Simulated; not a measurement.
# Bond angles in amorphous TiO₂

Amorphous TiO₂ at 3.55 g/cm³. 72 atoms were held at 3200 K for 0.7 ps with the machine-learned potential MACE-MP-0b2 and cooled to 300 K within 2.7 ps, a quench that leaves the atoms little time to order. After that the atoms were relaxed with PBE in the fixed cell. The density was set from the start. At this density PBE finds a pressure of 3.9 GPa: the cell would rather grow.

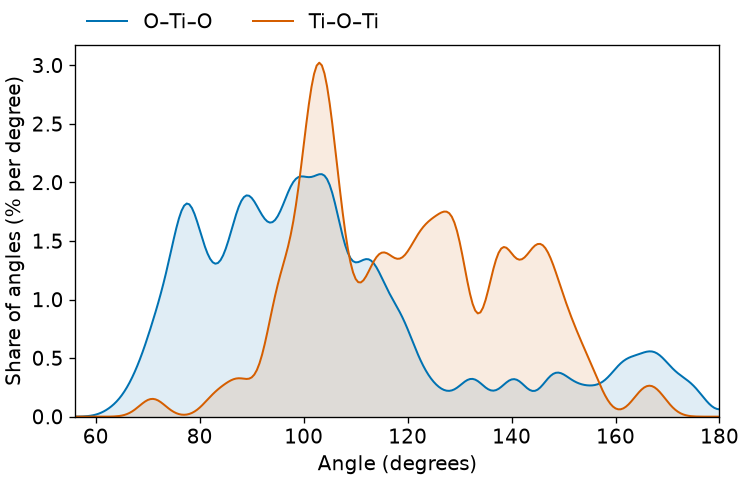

The O–Ti–O angles average 105.2° with a standard deviation of 26.7°; 12 of the 24 Ti atoms have five neighbours, 8 six and 4 four, counted to 2.7 Å. The Ti–O–Ti angles average 120.3° with a standard deviation of 19.8°. The curves are smoothed by 2.5°.

Unless a measurement is named, the values are calculated.

Measured cost: 8.8 min on 8 threads of Arm Neoverse V1, shared host (relaxation of atoms, PBE, TiO2, 72 atoms, k-mesh 2×2×2, cutoff 420 eV).
